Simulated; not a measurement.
**The 2H-WS2 monolayer between two gates**

How does the 2H-WS2 monolayer take up charge from its gate?

Program: an electronic-structure code. Level of theory: plane-wave DFT, PBE-D3(BJ), built-in PAW (set soft_1); PAW set soft_1. Results are calculated unless marked as measured.

### 1. Starting point

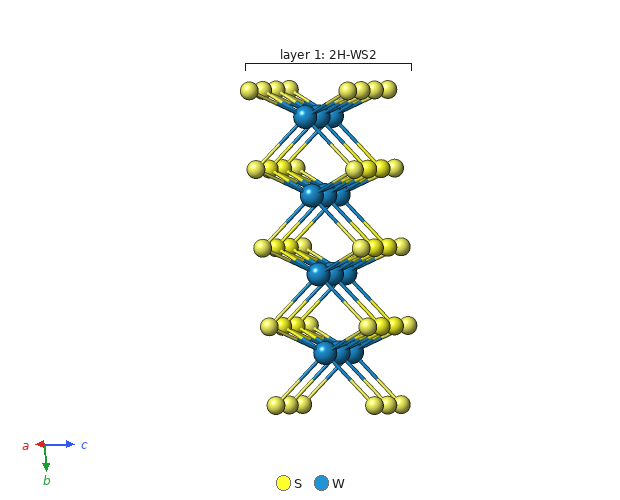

The cell as given, from the side, with the c axis across the page (sulfur yellow, tungsten blue). 2×3×1 cells are drawn. Some periodic images of atoms are drawn too.

The cell holds 3 atoms: 2 S and 1 W. Its edges and angles: a = 3.180 Å, b = 3.180 Å, c = 37.976 Å, α = 90.0°, β = 90.0°, γ = 120.0°. Vacuum lies along c.

### 2. Relaxation

The starting cell is a guess, so the in-plane lattice and the atoms are relaxed first, with the slab cut off from its images along the normal.

input.yaml reads:

```yaml
crystal:
  lattice:
    - [3.18, 0.0, 0.0]
    - [-1.59, 2.753960784, 0.0]
    - [0.0, 0.0, 37.9756202327]
  atoms:
    - { symbol: S, position: [0.3333333333, 0.6666666667, 0.4542387957] }
    - { symbol: W, position: [0.0, 0.0, 0.5] }
    - { symbol: S, position: [0.3333333333, 0.6666666667, 0.5457612043] }
  periodic: [true, true, false]
kpoints:
  mp_grid: { grid: [12, 12, 1] }
hamiltonian:
  xc: pbe
  dispersion: d3bj
  pseudopotentials: { kind: paw, paw: { folder: soft_1 } }
scf:
  occupations: { method: fermi_dirac, width: 0.05 }
  convergence: { dr2_threshold: 1.0e-09 }
relax:
  f_tol: 0.004
  max_steps: 90
  cell: {}
output:
  write_potential: true
  write_density: true
  volumetric_format: npy
```

On the command line:

```
$ dft run input.yaml --threads 4 --pin off --max-ram 8192MiB --backend cpu --events-out ev --progress --plain --runs-dir out
```

Numbers of over 12 decimals in the logs are rounded to 6 here.

Output:

```text
Warning: relax.cell: scf.convergence.dr2_threshold = 1e-9 eV is looser than the 1.65205205769e-10 eV advised for a relaxation that steers and ends on the stress (1e-10 eV for each atom of the cell: 3, times the square of relax.cell.stress_2d_tol = 0.05 N/m over 13.5 Å (the atoms' height at the walk's start and 5 Å past either face), 3.710e-2 GPa, over a crystal's default 0.05). What an SCF threshold leaves in a stress goes as its square root, and in the free energy as the threshold itself, and one threshold admits the most on a small cell: [figures from the program's tests cut] Set scf.convergence.dr2_threshold to 1.65205205769e-10 eV or tighter. [rest of the remark cut]
Engine: dft, aarch64-unknown-linux-gnu
Pseudopotentials: kind: paw
Pseudopotential: S, paw, valence charge 6, recommended cutoff 420 eV (normal), soft_1/S.paw
Pseudopotential: W, paw, valence charge 14, recommended cutoff 420 eV (normal), soft_1/W.paw
Functional definition: PBE
  parameter kappa = 0.804
  parameter beta = 0.066725
  exchange = pbe_x(kappa = kappa, mu = beta*pi^2/3)
  correlation = pbe_c(beta = beta)
Crystal: 3 atoms, lattice volume = 332.575 Å³
Basis set: ecut = 420 eV, 6523 PW (Γ), exchange–correlation on 48×48×512 points (8 copies of the dense FFT grid, shifted against one another)
Bands: 17, of which v1, the nominal top of the filled ones, is band 13 counted from 1 (12 counted from 0)
Symmetry: 12 space group operations
Space group: P-6m2 (ITA 187), of the structure as read, at distance tolerance 6.9e-5 Å
k-points: 19 of 144 (time reversal used)
Non-local potential: S, projectors of the file, l = 0: 2, l = 1: 2, l = 2: 1
Non-local potential: W, projectors of the file, l = 0: 3, l = 1: 2, l = 2: 2, l = 3: 1
PAW form: soft (Blöchl's): semilocal exchange-correlation on the pseudo side does not see the compensation charge
PAW one-centre angular grid: S, 110 points (default); XC on 64 Gauss nodes
PAW one-centre angular grid: W, 590 points (default); XC on 64 Gauss nodes
Initial density: superposition of atomic densities (neutral atoms: chi_scale 0, normalization atom)
Initial wavefunctions: pseudopotential atomic-orbital guess
Functional: x = pbe(κ = 0.804, μ = 0.219515), c = pbe(β = 0.066725)
SCF iter   1: F=—  HF=-12193.397415 eV  |F-HF|=—  |Δ(HF+E_count)|=         —  Δρ=1.92e-2  dr2=1.57e0  ethr=3.10e-3  ⟨swp⟩=18.8  Hψ=3683  notcnv=0
preconditioner: auto → Resta (q_TF=auto, 1.784 Å⁻¹)  ε∞=2.1  [insulator: Δε(μ)=1.439 eV  Ē_g=8.381 eV  σ=0.050 eV  W_gap=1.00  n_scr=20 (ndim 8)  ℏωp=8.6 eV  f_vac=0.797  D(μ)=0.00/eV (n_scr^D=0)  ε∞_Penn≈2.1  vacuum switching on, ρ_ref=5.1e-3 e/Å³]
SCF iter   2: F=—  HF=-12193.110570 eV  |F-HF|=—  |Δ(HF+E_count)|=   2.87e-1  Δρ=1.01e-2  dr2=1.11e0  ethr=3.10e-3  ⟨swp⟩=4.5  Hψ=1011  notcnv=0
SCF iter   3: F=—  HF=-12193.019555 eV  |F-HF|=—  |Δ(HF+E_count)|=   9.10e-2  Δρ=7.77e-3  dr2=4.04e-1  ethr=3.10e-3  ⟨swp⟩=3.7  Hψ=702  notcnv=0
SCF iter   4: F=—  HF=-12192.972917 eV  |F-HF|=—  |Δ(HF+E_count)|=   4.66e-2  Δρ=3.89e-3  dr2=8.29e-2  ethr=1.55e-3  ⟨swp⟩=2.1  Hψ=593  notcnv=0
SCF iter   5: F=—  HF=-12192.963085 eV  |F-HF|=—  |Δ(HF+E_count)|=   9.83e-3  Δρ=5.65e-4  dr2=9.13e-4  ethr=3.19e-4  ⟨swp⟩=3.3  Hψ=654  notcnv=0
SCF iter   6: F=—  HF=-12192.963594 eV  |F-HF|=—  |Δ(HF+E_count)|=   5.09e-4  Δρ=2.18e-4  dr2=8.92e-5  ethr=3.51e-6  ⟨swp⟩=3.9  Hψ=784  notcnv=0
SCF iter   7: F=—  HF=-12192.963600 eV  |F-HF|=—  |Δ(HF+E_count)|=   6.45e-6  Δρ=1.63e-4  dr2=8.07e-5  ethr=3.43e-7  ⟨swp⟩=3.2  Hψ=732  notcnv=0
SCF iter   8: F=—  HF=-12192.963581 eV  |F-HF|=—  |Δ(HF+E_count)|=   1.96e-5  Δρ=9.87e-5  dr2=3.03e-5  ethr=3.10e-7  ⟨swp⟩=1.8  Hψ=475  notcnv=0
SCF iter   9: F=—  HF=-12192.963566 eV  |F-HF|=—  |Δ(HF+E_count)|=   1.50e-5  Δρ=1.63e-5  dr2=9.05e-7  ethr=1.17e-7  ⟨swp⟩=2.9  Hψ=649  notcnv=0
SCF iter  10: F=—  HF=-12192.963567 eV  |F-HF|=—  |Δ(HF+E_count)|=   1.61e-6  Δρ=1.17e-5  dr2=4.58e-7  ethr=3.48e-9  ⟨swp⟩=3.1  Hψ=580  notcnv=0
SCF iter  11: F=—  HF=-12192.963567 eV  |F-HF|=—  |Δ(HF+E_count)|=   1.40e-7  Δρ=6.93e-7  dr2=2.17e-9  ethr=1.76e-9  ⟨swp⟩=2.3  Hψ=578  notcnv=0
SCF iter  12: F=-12192.963567 eV  HF=-12192.963567 eV  |F-HF|=1.64e-11  |Δ(HF+E_count)|=   3.64e-9  Δρ=3.78e-7  dr2=6.54e-10  ethr=3.85e-12  ⟨swp⟩=15.4  Hψ=3439  notcnv=0
SCF 1 converged in 12 iterations: F = -12192.963567 eV  dr2 = 6.54e-10
  greatest PAW one-centre occupation: 0.999 electrons in one spin orbital (limit 2), on the W atom at site 1 (counted from 0), in its partial waves of l = 0
relax step   1: F+E_penalty+E_count = -12192.96356704 eV  Δ(F+E_penalty+E_count) = +0.000e0 eV  max|allowed force component| = 2.673e0 eV/Å  Δτ_max = 0.0000 Å  P = -6.282 N/m  Ω = 332.575 Å³  fix = [c, alpha, beta]  reactions: c -0.000 N/m  (12 SCF iters, accepted)
Crystal: 3 atoms, lattice volume = 330.750 Å³
Basis set: ecut = 420 eV, 6451 PW (Γ), exchange–correlation on 48×48×512 points (8 copies of the dense FFT grid, shifted against one another)
Initial density: handed on by an earlier stage of this run
Initial wavefunctions: those handed on with the density
iter 1 solved again at ethr=9.92e-4 eV; its pass at ethr=3.10e-3 eV (dr2=2.58e-1 eV) is discarded
SCF iter   1: F=—  HF=-12193.488559 eV  |F-HF|=—  |Δ(HF+E_count)|=         —  Δρ=6.93e-3  dr2=2.60e-1  ethr=9.92e-4  ⟨swp⟩=1.6  Hψ=3751  notcnv=0
preconditioner: auto → Resta (q_TF=auto, 1.786 Å⁻¹)  ε∞=2.0  [insulator: Δε(μ)=1.634 eV  Ē_g=8.784 eV  σ=0.050 eV  W_gap=1.00  n_scr=20 (ndim 8)  ℏωp=8.7 eV  f_vac=0.815  D(μ)=0.00/eV (n_scr^D=0)  ε∞_Penn≈2.0  vacuum switching on, ρ_ref=5.6e-3 e/Å³]
SCF iter   2: F=—  HF=-12193.465843 eV  |F-HF|=—  |Δ(HF+E_count)|=   2.27e-2  Δρ=4.31e-3  dr2=1.64e-1  ethr=9.92e-4  ⟨swp⟩=4.4  Hψ=797  notcnv=0
SCF iter   3: F=—  HF=-12193.438680 eV  |F-HF|=—  |Δ(HF+E_count)|=   2.72e-2  Δρ=2.10e-3  dr2=1.17e-2  ethr=6.32e-4  ⟨swp⟩=3.7  Hψ=724  notcnv=0
SCF iter   4: F=—  HF=-12193.437258 eV  |F-HF|=—  |Δ(HF+E_count)|=   1.42e-3  Δρ=5.09e-4  dr2=1.21e-3  ethr=4.49e-5  ⟨swp⟩=3.7  Hψ=699  notcnv=0
SCF iter   5: F=—  HF=-12193.437177 eV  |F-HF|=—  |Δ(HF+E_count)|=   8.12e-5  Δρ=1.69e-4  dr2=1.60e-4  ethr=4.66e-6  ⟨swp⟩=3.4  Hψ=646  notcnv=0
SCF iter   6: F=—  HF=-12193.437154 eV  |F-HF|=—  |Δ(HF+E_count)|=   2.27e-5  Δρ=4.55e-5  dr2=1.59e-5  ethr=6.15e-7  ⟨swp⟩=3.2  Hψ=654  notcnv=0
SCF iter   7: F=—  HF=-12193.437116 eV  |F-HF|=—  |Δ(HF+E_count)|=   3.87e-5  Δρ=1.33e-5  dr2=9.83e-7  ethr=6.11e-8  ⟨swp⟩=2.6  Hψ=596  notcnv=0
SCF iter   8: F=—  HF=-12193.437110 eV  |F-HF|=—  |Δ(HF+E_count)|=   5.89e-6  Δρ=3.67e-6  dr2=1.14e-7  ethr=3.78e-9  ⟨swp⟩=3.6  Hψ=766  notcnv=0
SCF iter   9: F=—  HF=-12193.437110 eV  |F-HF|=—  |Δ(HF+E_count)|=   1.70e-8  Δρ=7.99e-7  dr2=4.70e-9  ethr=4.40e-10  ⟨swp⟩=3.2  Hψ=554  notcnv=0
SCF iter  10: F=-12193.437110 eV  HF=-12193.437110 eV  |F-HF|=2.29e-10  |Δ(HF+E_count)|=  5.26e-10  Δρ=2.00e-7  dr2=2.52e-10  ethr=3.85e-12  ⟨swp⟩=14.3  Hψ=2943  notcnv=0
SCF 2 converged in 10 iterations: F = -12193.437110 eV  dr2 = 2.52e-10
relax step   2: F+E_penalty+E_count = -12193.43710961 eV  Δ(F+E_penalty+E_count) = -4.735e-1 eV  max|allowed force component| = 5.981e-1 eV/Å  Δτ_max = 0.1949 Å  P = +0.580 N/m  Ω = 330.750 Å³  energy of the carried Pulay correction = +7.319e-5 eV  fix = [c, alpha, beta]  reactions: c +0.000 N/m  (10 SCF iters, accepted)
Crystal: 3 atoms, lattice volume = 328.371 Å³
Basis set: ecut = 420 eV, 6343 PW (Γ), exchange–correlation on 48×48×512 points (8 copies of the dense FFT grid, shifted against one another)
iter 1 solved again at ethr=2.85e-5 eV; its pass at ethr=3.10e-3 eV (dr2=7.41e-3 eV) is discarded
SCF iter   1: F=—  HF=-12193.456311 eV  |F-HF|=—  |Δ(HF+E_count)|=         —  Δρ=1.37e-3  dr2=6.72e-3  ethr=2.85e-5  ⟨swp⟩=3.2  Hψ=3564  notcnv=0
preconditioner: auto → Resta (q_TF=auto, 1.788 Å⁻¹)  ε∞=2.0  [insulator: Δε(μ)=1.955 eV  Ē_g=8.761 eV  σ=0.050 eV  W_gap=1.00  n_scr=20 (ndim 8)  ℏωp=8.7 eV  f_vac=0.810  D(μ)=0.00/eV (n_scr^D=0)  ε∞_Penn≈2.0  vacuum switching on, ρ_ref=5.6e-3 e/Å³]
SCF iter   2: F=—  HF=-12193.455440 eV  |F-HF|=—  |Δ(HF+E_count)|=   8.71e-4  Δρ=7.03e-4  dr2=3.81e-3  ethr=2.59e-5  ⟨swp⟩=2.6  Hψ=555  notcnv=0
SCF iter   3: F=—  HF=-12193.454915 eV  |F-HF|=—  |Δ(HF+E_count)|=   5.25e-4  Δρ=4.66e-4  dr2=8.70e-4  ethr=1.47e-5  ⟨swp⟩=3.1  Hψ=553  notcnv=0
SCF iter   4: F=—  HF=-12193.454805 eV  |F-HF|=—  |Δ(HF+E_count)|=   1.10e-4  Δρ=2.24e-4  dr2=2.04e-4  ethr=3.35e-6  ⟨swp⟩=1.9  Hψ=450  notcnv=0
SCF iter   5: F=—  HF=-12193.454780 eV  |F-HF|=—  |Δ(HF+E_count)|=   2.56e-5  Δρ=3.98e-5  dr2=3.69e-6  ethr=7.84e-7  ⟨swp⟩=3.3  Hψ=584  notcnv=0
SCF iter   6: F=—  HF=-12193.454747 eV  |F-HF|=—  |Δ(HF+E_count)|=   3.23e-5  Δρ=1.18e-5  dr2=7.60e-7  ethr=1.42e-8  ⟨swp⟩=3.3  Hψ=761  notcnv=0
SCF iter   7: F=—  HF=-12193.454749 eV  |F-HF|=—  |Δ(HF+E_count)|=   1.36e-6  Δρ=1.92e-6  dr2=1.42e-8  ethr=2.92e-9  ⟨swp⟩=3.1  Hψ=619  notcnv=0
SCF iter   8: F=-12193.454749 eV  HF=-12193.454749 eV  |F-HF|=1.53e-10  |Δ(HF+E_count)|=   3.78e-9  Δρ=3.47e-7  dr2=6.05e-10  ethr=3.85e-12  ⟨swp⟩=12.5  Hψ=3330  notcnv=0
SCF 3 converged in 8 iterations: F = -12193.454749 eV  dr2 = 6.05e-10
relax step   3: F+E_penalty+E_count = -12193.45474883 eV  Δ(F+E_penalty+E_count) = -1.764e-2 eV  max|allowed force component| = 1.368e-1 eV/Å  Δτ_max = 0.0400 Å  P = -0.305 N/m  Ω = 328.371 Å³  energy of the carried Pulay correction = +1.692e-4 eV  fix = [c, alpha, beta]  reactions: c -0.000 N/m  (8 SCF iters, accepted)
[...]
relax step   4: F+E_penalty+E_count = -12193.45570410 eV  Δ(F+E_penalty+E_count) = -9.553e-4 eV  max|allowed force component| = 4.625e-3 eV/Å  Δτ_max = 0.0066 Å  P = -0.005 N/m  Ω = 328.283 Å³  energy of the carried Pulay correction = +1.728e-4 eV  fix = [c, alpha, beta]  reactions: c -0.000 N/m  (7 SCF iters, accepted)
[...]
relax step   5: F+E_penalty+E_count = -12193.45570448 eV  Δ(F+E_penalty+E_count) = -3.750e-7 eV  max|allowed force component| = 4.087e-5 eV/Å  Δτ_max = 0.0003 Å  P = -0.000 N/m  Ω = 328.302 Å³  energy of the carried Pulay correction = +1.720e-4 eV  fix = [c, alpha, beta]  reactions: c -0.000 N/m  (5 SCF iters, accepted)
Initial wavefunctions: pseudopotential atomic-orbital guess (no wavefunctions were taken with the density)
iter 1 solved again at ethr=5.51e-7 eV; its pass at ethr=3.10e-3 eV (dr2=1.43e-4 eV) is discarded
SCF iter   1: F=—  HF=-12193.455560 eV  |F-HF|=—  |Δ(HF+E_count)|=         —  Δρ=8.76e-6  dr2=4.94e-8  ethr=5.51e-7  ⟨swp⟩=6.3  Hψ=5372  notcnv=0
eigensolver tolerance schedule: the retry pair's looser diagonalisation over-reported the residual by 2897.29 of it (diagonalisation noise at 1.06 of the residual, at the tolerance the schedule requests for it); recorded, not acted on — ethr = c·dr2/N_el stays at c = 1.0e-1
SCF iter   2: F=—  HF=-12193.455513 eV  |F-HF|=—  |Δ(HF+E_count)|=   4.66e-5  Δρ=4.54e-6  dr2=3.89e-8  ethr=1.90e-10  ⟨swp⟩=5.6  Hψ=1206  notcnv=0
SCF iter   3: F=—  HF=-12193.455513 eV  |F-HF|=—  |Δ(HF+E_count)|=   6.63e-9  Δρ=2.74e-6  dr2=1.56e-8  ethr=1.50e-10  ⟨swp⟩=3.1  Hψ=556  notcnv=0
SCF iter   4: F=-12193.455513 eV  HF=-12193.455513 eV  |F-HF|=1.13e-9  |Δ(HF+E_count)|=   2.30e-9  Δρ=7.92e-7  dr2=3.60e-10  ethr=3.85e-12  ⟨swp⟩=16.4  Hψ=3640  notcnv=0
SCF 6 converged in 4 iterations: F = -12193.455513 eV  dr2 = 3.60e-10
relax step   6: F+E_penalty+E_count = -12193.45551312 eV  Δ(F+E_penalty+E_count) = +1.914e-4 eV  max|allowed force component| = 1.422e-4 eV/Å  Δτ_max = 0.0000 Å  P = +0.003 N/m  Ω = 328.302 Å³  fix = [c, alpha, beta]  reactions: c +0.000 N/m  stress off target by 3.42e-3 N/m on what of the cell is left free  SCF on the basis re-selected at this cell (its energy is not comparable with the rows above)  (4 SCF iters)
basis re-selected at this cell: Δ(F+E_penalty+E_count) = +1.914e-4 eV, ΔP = +0.004 N/m vs the last step (what re-selecting the basis moved, of the pressure what is left beyond the Pulay correction that the steps carried, after the strain that the cell walked since its last selection, with what the two solves' SCF thresholds leave and, on support functions, any second-order correction that the steps lacked; it is no m [...]
WARN: The output density's exchange-correlation potential varies sharply where the density is thin. Do not read a vacuum level from v_tot or v_xc, or from such a field of the output density. On a cell that repeats whose density bears no net charge and no dipole along the vacuum's axis use v_es (v_loc + v_h of the components); under efield.dipole_correction with no amplitude use v_es + v_field, which holds any externa [...]
SCF converged after 4 iterations
Free energy (F): -12193.455513 eV
Harris-Foulkes:  -12193.455513 eV  (|F-HF|=1.13e-9)
Internal energy: -12193.455513 eV  (E = F + TS)
E sigma→0 (E₀):  -12193.455513 eV
Fermi energy:    -4.735586 eV
--- Per-component energies (eV) ---
  E_band       = -622.089155
  E_kinetic    = 634.173863
  E_local      = -58527.872182  (includes V_loc(G=0)·N_el)
  E_nonlocal   = 43.789102
  E_hartree    = 28903.195699
  E_xc         = -445.882739
  E_vxc        = -397.325027  (∫ρ·V_xc dr)
  E_paw        = -9794.688261  (= ΣΔE_a)
  E_vpaw       = -181.247359  (= ΣTr[D̂ρ^β])
  E_aug_tail   = 0.000155  (compensation charges beyond the density's cutoff)
  E_ewald      = 26994.758406
  E_disp       = -0.929556  (pairwise vdW)
  E_smearing   = -0.000000  (= −TS)
  E_closure    = 0.000000  (closes the sum)
  Σ components = -12193.455513   (vs F -12193.455513, Δ=0.00e0)
--- Forces (eV/Å), atoms counted from 1 ---
  atom   1  S     -0.00000000    -0.00000000    -0.00014217
  atom   2  W      0.00000000     0.00000000     0.00000000
  atom   3  S      0.00000000    -0.00000000     0.00014217
  max |Σ_I F_I| component: 2.78e-17 eV/Å
--- 2D stress c σ (N/m, compression-positive) ---
        0.003424       0.000000       0.000000
        0.000000       0.003424       0.000000
        0.000000       0.000000       0.000000
  P = ½ c Tr σ = 0.0034 N/m
--- Band table (eV; the first three rows and the last of 19) ---
  k-point 0: bands = [... 9 lower, -7.8798, -7.2530, -7.2530, -5.8176, -2.7454, -2.7454, -2.6138, -2.6138]
  k-point 1: bands = [... 9 lower, -8.2498, -7.4378, -7.0917, -5.8667, -2.9109, -2.8478, -2.7179, -2.5291]
  k-point 2: bands = [... 9 lower, -8.0676, -7.8678, -7.1092, -6.1090, -3.3424, -2.9408, -2.8361, -2.0356]
  k-point 18: bands = [... 9 lower, -9.5818, -8.9741, -8.1156, -5.6852, -3.7647, -2.3912, -1.6121, -0.0436]
--- Relaxed structure (5 steps of the walk, 5 accepted, 1 SCFs on fresh bases) ---
  F+E_penalty+E_count = -12193.45551312 eV   max|allowed force component| = 1.422e-4 eV/Å   (the final SCF, on the basis selected at the relaxed cell)
  cell:  # Å, volume = 328.3021 Å³
    - [3.159505, 7.584633181942241e-19, 0]
    - [-1.579753, 2.736212, 0]
    - [0, 0, 37.9756202327]
  atoms:
    - { symbol: S, position: [0.333333, 0.666667, 0.458498] }
    - { symbol: W, position: [0, -2.8783559898885975e-17, 0.5] }
    - { symbol: S, position: [0.333333, 0.666667, 0.541502] }
```

Run time: 19 s. Hardware: 4 threads of Arm Neoverse V1, shared host; peak memory 0.58 GiB.

Relaxation path:

```tsv
step	energy less that of the first step (eV)	largest force component (eV/Å)	volume (Å³)
1	0.0000	2.6730	332.58
2	-0.4735	0.5981	330.75
3	-0.4912	0.1368	328.37
4	-0.4921	0.0046	328.28
5	-0.4921	0.0000	328.30
6*	-0.4919	0.0001	328.30
```

Relaxation steps marked * repeat the geometry before them on a plane-wave basis chosen anew for their cell, so energy and pressure can jump there.

Forces are held to the 12 operations that the run works with; a distortion that breaks them can't arise in this run.

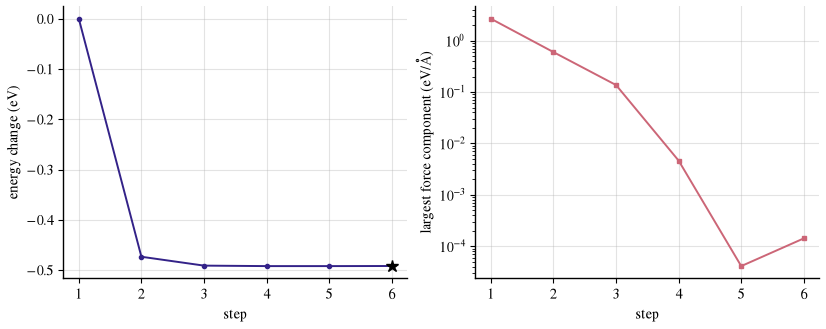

Energy and largest force along the relaxation. Stars mark steps on a basis chosen anew.

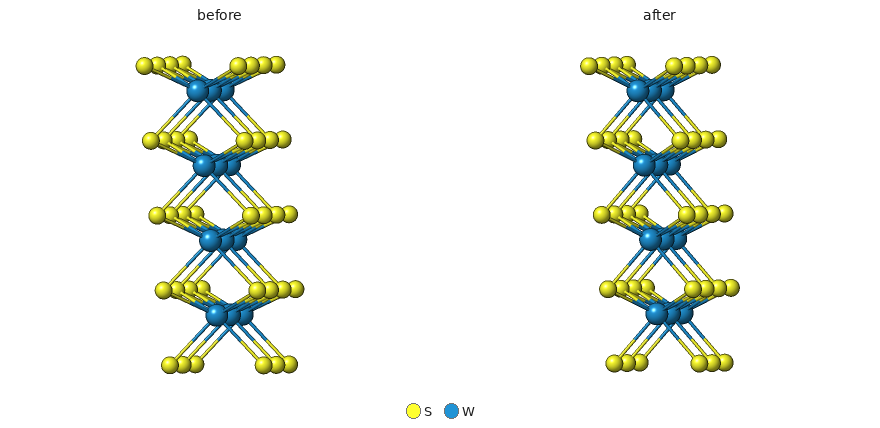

The structure before and after the relaxation, drawn at the same scale.

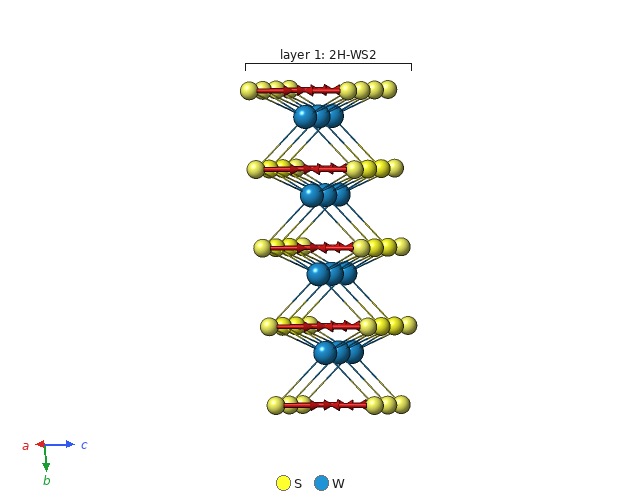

Displacements in the relaxation, exaggerated, measured against the changing cell; the longest in the cell stands for 0.16 Å. 2×3×1 cells are drawn. Some periodic images of atoms are drawn too.

```tsv
cell as run	before	after	change
a (Å)	3.180	3.160	-0.6 %
b (Å)	3.180	3.160	-0.6 %
```

The atoms that moved most (Å, along periodic axes as changes of fractional coordinates times the final cell, across vacuum about the mean position):

```tsv
atom	dx	dy	dz	length
S3	0.000	0.000	-0.162	0.162
S1	0.000	0.000	0.162	0.162
```

Final coordinates:

```xyz
3
Lattice="3.1595 0.0000 0.0000 -1.5798 2.7362 0.0000 0.0000 0.0000 37.9756" Properties=species:S:1:pos:R:3
S     0.0000    1.8241   17.4117
W     0.0000    0.0000   18.9878
S     0.0000    1.8241   20.5639
```

Numbers from this step:

| Item | Value |
| --- | --- |
| gap on the k-mesh | 1.920 eV |

The lattice constant a goes from 3.180 to 3.160 Å.

(Part 1 of 3 ends here.)

[Logs are printed without paths, hosts, clocks, repeated set-up lines and the standing remarks that a program may print on its own settings, such as how far it seeks lower states.]

[Hosts, paths, dates, database ids (printed as entryN), source tags and the programs' standing remarks are cut or masked in the printed files.]

[Maps of the electrostatic potential energy from the program leave out the sawtooth potential of an applied field or a dipole correction, so their vacuum need not be flat; planar profiles and work functions include it.]
